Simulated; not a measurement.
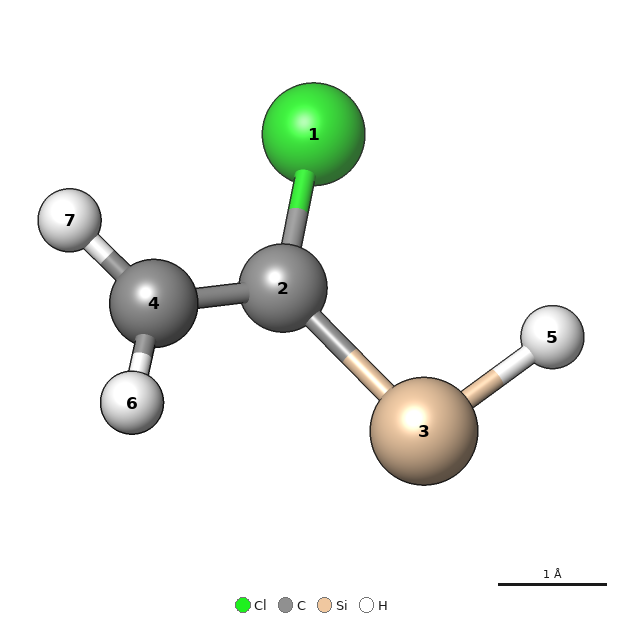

The view is orthographic, and the bar gives the scale. Computed geometry: PBE-D4/def2-SVP optimisation. No frequency run is at hand to confirm it as a minimum.

Give an XYZ file in the frame of the picture: x to the right, y up, z towards the viewer, origin at the mean of the atomic positions.

```xyz
7
C2H3ClSi
Cl   0.36   1.57  -1.22
C    0.07   0.13  -0.24
Si   1.38  -1.20   0.10
C   -1.13  -0.01   0.38
H    2.58  -0.32  -0.32
H   -1.34  -0.93   0.95
H   -1.92   0.77   0.35
```

Cost: a run of the calculation behind this (7 atoms in its input) took 13 s (wall time) on 2 threads of Arm Neoverse V2. The host was shared with other jobs. The program was a development build.
